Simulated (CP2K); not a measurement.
# YHClOF (SMILES [OH][Y]([F])[Cl]) at GFN2-xTB

What is the energy difference between two shapes of YHClOF at GFN2-xTB? 

The results are computed with CP2K 2026.2.

6 further runs of the same task are left out: 6 that didn't finish.

## 1. The structure to begin with

YHClOF has 5 atoms, charge 0, and is taken as a singlet. As SMILES, `[OH][Y]([F])[Cl]`. The shape is that of a PBE0-D4/def2-TZVP optimisation. This is one conformer, not always the lowest.

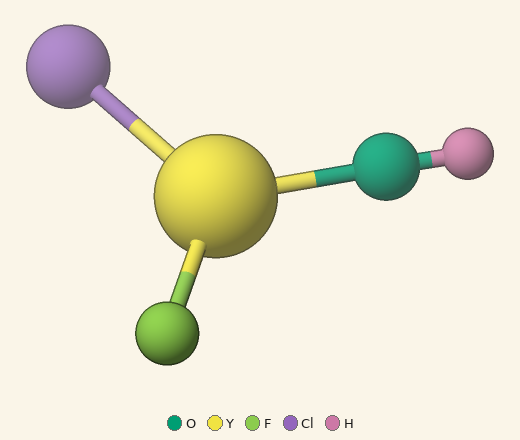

Viewed from a chosen angle; oxygen teal, yttrium yellow, fluorine green, chlorine purple, hydrogen pink.

## 2. Energy and forces at GFN2-xTB

molecule.pdb

```
HETATM    1 O    MOL A   1       0.540   1.272   0.449  1.00  0.00           O
HETATM    2 Y    MOL A   1      -0.125  -0.516  -0.134  1.00  0.00           Y
HETATM    3 F    MOL A   1       1.021  -2.103   0.236  1.00  0.00           F
HETATM    4 Cl   MOL A   1      -2.307  -0.772  -1.285  1.00  0.00          CL
HETATM    5 H    MOL A   1       0.871   2.119   0.734  1.00  0.00           H
END
```

gas.inp

```
&GLOBAL
    PROJECT_NAME gas
    RUN_TYPE ENERGY_FORCE
    PRINT_LEVEL MEDIUM
&END GLOBAL

&FORCE_EVAL
    METHOD QUICKSTEP
    &DFT
        ! Quickstep
        &QS
            METHOD XTB
            EPS_DEFAULT 1.0E-10
            &XTB
                GFN_TYPE TBLITE
                &TBLITE
                    METHOD GFN2
                &END TBLITE
                CHECK_ATOMIC_CHARGES F
            &END XTB
        &END QS
        &POISSON
            PERIODIC NONE
            POISSON_SOLVER ANALYTIC
        &END POISSON
        ! self-consistent field
        &SCF
            SCF_GUESS ATOMIC
            EPS_SCF 1.0E-07
            MAX_SCF 150
            ADDED_MOS 8
            &DIAGONALIZATION
                ALGORITHM STANDARD
            &END DIAGONALIZATION
            &MIXING
                METHOD DIRECT_P_MIXING
                ALPHA 0.4
            &END MIXING
            &SMEAR ON
                METHOD FERMI_DIRAC
                ELECTRONIC_TEMPERATURE [K] 300
            &END SMEAR
        &END SCF
        &PRINT
            &MOMENTS
                PERIODIC F
                REFERENCE COM
                MAX_MOMENT 1
            &END MOMENTS
            &MO ON
                ENERGIES T
                OCCUPATION_NUMBERS T
                NDIGITS 6
                &EACH
                    QS_SCF 0
                &END EACH
                ADD_LAST NUMERIC
            &END MO
            &HIRSHFELD OFF
            &END HIRSHFELD
        &END PRINT
    &END DFT
    &SUBSYS
        &CELL
            ABC 19.3 20.2 18
            PERIODIC NONE
        &END CELL
        &TOPOLOGY
            COORD_FILE_NAME molecule.pdb
            COORD_FILE_FORMAT PDB
            CONN_FILE_FORMAT OFF
            &CENTER_COORDINATES
            &END CENTER_COORDINATES
        &END TOPOLOGY
    &END SUBSYS
    ! extra output
    &PRINT
        &FORCES ON
        &END FORCES
    &END PRINT
&END FORCE_EVAL
```

Run with:

```console
$ OMP_NUM_THREADS=1 cp2k.psmp -i gas.inp -o gas.out
```

What it wrote:

```text
CP2K| version string:                                       CP2K version 2026.2
[...]
 GLOBAL| Method name                                                        CP2K
[...]
 GLOBAL| Run type                                                   ENERGY_FORCE
[...]
                             - Atoms:                                          5
[...]
                             - Spherical basis functions:                     27
[...]
 Number of electrons:                                                         24
[...]
  *** SCF run converged in    86 steps ***
[...]
  Fermi energy:                                                -0.43354000244716
[...]
 TB_DIPOLE| Moment [Debye]         -0.56462537       2.58339947       0.06425272
 TB_DIPOLE| Derivative [a.u.]       0.00000000       0.00000000       0.00000000
[...]
 ENERGY| Total FORCE_EVAL ( QS ) energy [hartree]            -15.179220173685380
 FORCES| Atomic forces [hartree/bohr]
 FORCES|   Atom     x               y               z               |f|
 FORCES|      1 -1.14985544E-02 -2.12712829E-02 -8.78567943E-03   2.57268808E-02
 FORCES|      2  4.89650459E-03  1.66993144E-02  4.78266206E-03   1.80476236E-02
 FORCES|      3 -9.00514829E-03  4.98881179E-03 -3.92900042E-03   1.10189829E-02
 FORCES|      4  1.35675041E-02 -1.40858037E-03  6.74527482E-03   1.52170956E-02
 FORCES|      5  2.03969398E-03  9.91737104E-04  1.18674296E-03   2.55973688E-03
 FORCES| Sum    -3.03576608E-17 -3.75133952E-17  9.54097912E-18
 FORCES| Total atomic force                                       4.91922013E-17
[...]
```

It took 0.3 s on 1 thread of Arm Neoverse V2, shared host.

## 3. The distorted shape

molecule.pdb

```
HETATM    1 O    MOL A   1       0.519   1.234   0.446  1.00  0.00           O
HETATM    2 Y    MOL A   1      -0.020  -0.706  -0.160  1.00  0.00           Y
HETATM    3 F    MOL A   1       0.979  -2.093   0.223  1.00  0.00           F
HETATM    4 Cl   MOL A   1      -2.241  -0.799  -1.304  1.00  0.00          CL
HETATM    5 H    MOL A   1       0.812   2.098   0.869  1.00  0.00           H
END
```

job.inp

```
&GLOBAL
    PROJECT_NAME job
    RUN_TYPE ENERGY_FORCE
    PRINT_LEVEL MEDIUM
&END
&FORCE_EVAL
    METHOD QUICKSTEP
    &DFT
        ! Quickstep
        &QS
            METHOD XTB
            EPS_DEFAULT 1.0E-10
            &XTB
                GFN_TYPE TBLITE
                &TBLITE
                    METHOD GFN2
                &END
                CHECK_ATOMIC_CHARGES F
            &END
        &END
        &POISSON
            PERIODIC NONE
            POISSON_SOLVER ANALYTIC
        &END
        &SCF
            SCF_GUESS ATOMIC
            EPS_SCF 1.0E-07
            MAX_SCF 150
            ADDED_MOS 8
            &DIAGONALIZATION
                ALGORITHM STANDARD
            &END
            &MIXING
                METHOD DIRECT_P_MIXING
                ALPHA 0.4
            &END
            &SMEAR ON
                METHOD FERMI_DIRAC
                ELECTRONIC_TEMPERATURE [K] 300
            &END
        &END
        &PRINT
            &MOMENTS
                PERIODIC F
                REFERENCE COM
                MAX_MOMENT 1
            &END
            &MO ON
                ENERGIES T
                OCCUPATION_NUMBERS T
                NDIGITS 6
                &EACH
                    QS_SCF 0
                &END
                ADD_LAST NUMERIC
            &END
            &HIRSHFELD OFF
            &END
        &END
    &END
    ! atoms, cell and kinds
    &SUBSYS
        ! box in angstrom
        &CELL
            ABC 19.2 20.2 18.2
            PERIODIC NONE
        &END
        &TOPOLOGY
            COORD_FILE_NAME molecule.pdb
            COORD_FILE_FORMAT PDB
            CONN_FILE_FORMAT OFF
            &CENTER_COORDINATES
            &END
        &END
    &END
    &PRINT
        &FORCES ON
        &END
    &END
&END
```

Run with:

```console
$ OMP_NUM_THREADS=1 cp2k.psmp -i job.inp > job.out 2>&1
```

What it wrote:

```text
CP2K| version string:                                       CP2K version 2026.2
[...]
 GLOBAL| Method name                                                        CP2K
[...]
 GLOBAL| Run type                                                   ENERGY_FORCE
[...]
                             - Atoms:                                          5
[...]
                             - Spherical basis functions:                     27
[...]
 Number of electrons:                                                         24
[...]
  *** SCF run converged in    76 steps ***
[...]
  Fermi energy:                                                -0.42686851585635
[...]
 TB_DIPOLE| Moment [Debye]         -0.34263248       1.77609689       0.15530313
 TB_DIPOLE| Derivative [a.u.]       0.00000000       0.00000000       0.00000000
[...]
 ENERGY| Total FORCE_EVAL ( QS ) energy [hartree]            -15.169396453854061
 FORCES| Atomic forces [hartree/bohr]
 FORCES|   Atom     x               y               z               |f|
 FORCES|      1 -3.16726926E-03  7.57101658E-03  2.04647319E-03   8.45812858E-03
 FORCES|      2 -1.86053790E-02  5.80214846E-02 -3.99330712E-04   6.09328504E-02
 FORCES|      3  1.25615348E-02 -2.63960980E-02  3.79658204E-03   2.94781306E-02
 FORCES|      4  1.71138235E-02 -2.48352307E-03  8.24928126E-03   1.91598925E-02
 FORCES|      5 -7.90270998E-03 -3.67128800E-02 -1.36930058E-02   3.99723253E-02
 FORCES| Sum    -8.67361738E-18 -1.38777878E-17  2.94902991E-17
 FORCES| Total atomic force                                       3.37268791E-17
[...]
```

Run time: 0.3 s. Hardware: 1 thread of Arm Neoverse V2, shared host.

## 4. Results

At GFN2-xTB:

| quantity | value |
| --- | --- |
| first shape: total energy | -15.17922 Eh |
| first shape: dipole moment (from atomic charges alone) | 2.65 D |
| first shape: HOMO energy | -12.39 eV |
| first shape: LUMO energy | -11.21 eV |
| first shape: HOMO–LUMO gap | 1.18 eV |
| first shape: largest force on an atom | 1.323 eV/Å |
| distorted shape: total energy | -15.16940 Eh |
| distorted shape: dipole moment (from atomic charges alone) | 1.82 D |
| distorted shape: HOMO energy | -12.16 eV |
| distorted shape: LUMO energy | -11.08 eV |
| distorted shape: HOMO–LUMO gap | 1.07 eV |
| distorted shape: largest force on an atom | 3.133 eV/Å |
| energy change with the atoms displaced | 0.267 eV |

**Reading.** With the atoms displaced the energy rises by 0.27 eV (25.8 kJ/mol). The first shape isn't relaxed at this level, so the change isn't measured from a minimum. The largest force (first shape) is 1.32 eV/Å: the shape isn't a stationary point for this species at this level. The dipole (first shape) comes from point charges on the atoms alone, without atomic dipoles, so it is partial. The dipole (distorted shape) comes from point charges on the atoms alone, without atomic dipoles, so it is partial.
